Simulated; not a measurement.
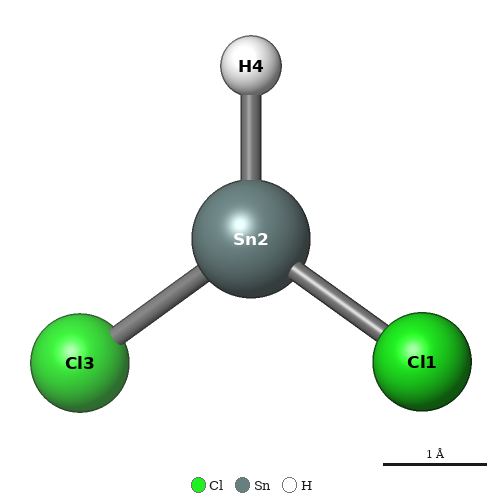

Orthographic view with a scale bar. Charge +1, singlet. The geometry was computed by an optimisation with PBE0-D4/def2-TZVP. No frequency run is at hand to confirm it as a minimum.

Reconstruct the coordinates (Å) as seen: x to the right, y up, z towards the viewer, origin at the mean of the atomic positions.

```xyz
4
Cl2HSn
Cl   1.67  -1.02   0.87
Sn   0.00   0.18   0.00
Cl  -1.67  -1.03  -0.85
H    0.00   1.86  -0.01
```

Run time: the PBE0-D4/def2-TZVP run behind this (4 atoms in its input) took 14 s of wall time on 2 threads of Arm Neoverse V1. The host was shared with other jobs. The program was a development build.
